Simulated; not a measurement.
# Run report: CaCl, single-point calculation

- system: CaCl (calcium monochloride), multiplicity 2, SMILES [Cl][Ca]
- method: HSE06/cc-pVTZ, UKS

The geometry comes from this level: PBE0-D4/def2-TZVP.

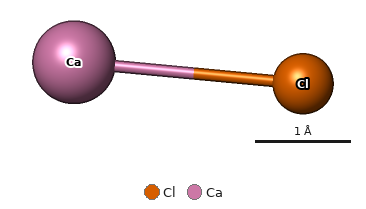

The input geometry (ball-and-stick view, seen at an oblique angle). Sticks mark near contacts.

The input:
```yaml
crystal:
  periodic: [false, false, false]
  atoms:
    - {symbol: Cl, position_ang: [-0.000000, 0.000000, -0.032760]}
    - {symbol: Ca, position_ang: [0.000000, -0.000000, 2.397140]}
basis:
  gaussian: {orbitals: cc-pVTZ}
magnetization: {spin_polarized: true, initial_magnetization: 1}
hamiltonian: {xc: {name: HSE06}}
accuracy: high
output: {orbitals: {seedname: orbitals}}
```

Launch command:
```bash
dft run input.yaml --threads 1 --pin off --max-ram 3480MiB --events-out events.jsonl --progress --plain --runs-dir runs
```

What the program printed:
```
Functional definition: HSE06
  name "HSE06"
  parameter a = 0.25
  parameter omega = 0.11/bohr
  exchange = pbe_x - a*pbe_x_sr(omega) + a*exact_x_sr(omega)
  correlation = pbe_c
1006 factors; integrals over basis functions are off by at most 3.1e-9 eV
113 factors; integrals over basis functions are off by at most 1.3e-9 eV
mean field evaluation 1: about -30952.5674 eV, gradient 1.4e1 eV
mean field evaluation 2: about -30951.1711 eV, gradient 2.2e1 eV
mean field evaluation 4: about -30953.8889 eV, gradient 7.8e-1 eV
mean field evaluation 8: about -30954.0170 eV, gradient 6.2e-2 eV
mean field evaluation 16: about -30954.0171 eV, gradient 1.1e-4 eV
mean field -30954.01705810 eV, -1137.5391454990 hartree, gradient 3.4e-8 eV, S^2 0.750200; 0 other end points of the search recorded, 0 dependent functions left out
reference -30954.01706195 eV, -1137.5391456404 hartree; 19, 18 occupied and 58, 59 virtual orbitals, 1006 factors
Total energy: -30954.01706195 eV, -1137.5391456404 hartree
```

Summary:

| quantity | value |
| --- | --- |
| outcome | converged |
| total energy | −1137.539146 hartree |
| basis functions | 77 |
| ⟨S²⟩ | 0.750 |
| SCF solution under orbital rotations | stable |
| HOMO (either spin) | −4.05 eV |
| LUMO (either spin) | −2.47 eV |
| hardware | 1 thread of Arm Neoverse V1, 24 GiB of memory available, shared host |
| wall time | 14 s |
| peak memory | 0.27 GiB |
